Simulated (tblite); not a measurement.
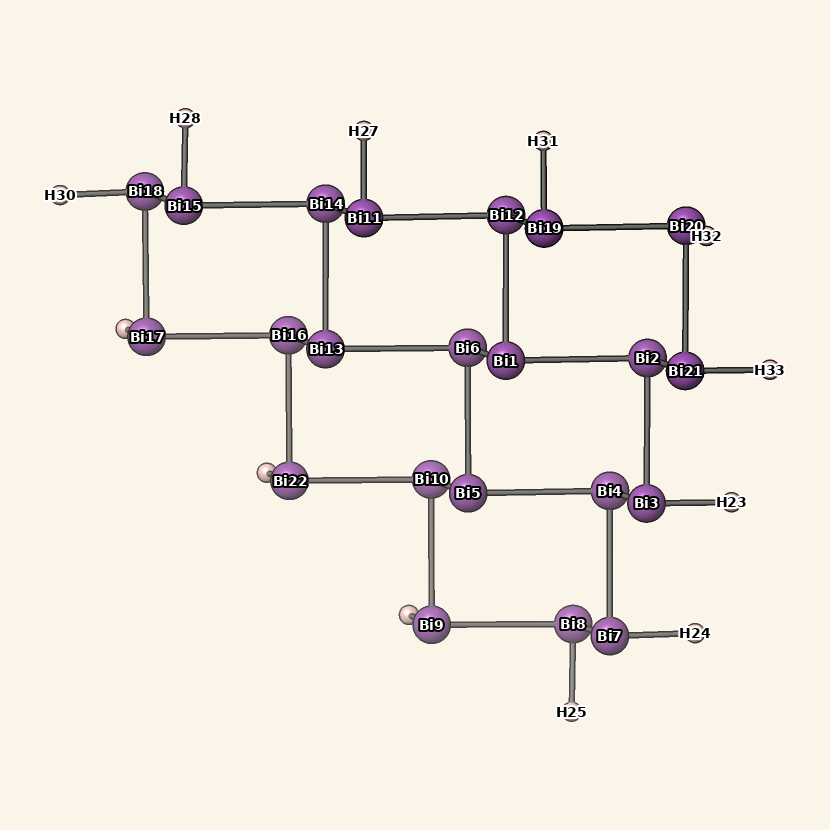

Bi2 lies behind Bi21. The molecule seen a little off the Bi21–Bi2 bond, Bi21 in front. Distant atoms are faded towards the background colour. Geometry: a distorted geometry made from a computed GFN2-xTB structure, not a minimum.

> What is the torsion angle Bi20–Bi21–Bi2–Bi1? The sign is positive where the front bond must turn clockwise to cover the back bond.

−90°, about perpendicular.

The GFN2-xTB harmonic vibrations run behind this (34 atoms in its input) needed 8 s (wall time) on 2 threads of Arm Neoverse N1, with a peak memory of 0.16 GiB. The host was shared, so the time is rough.
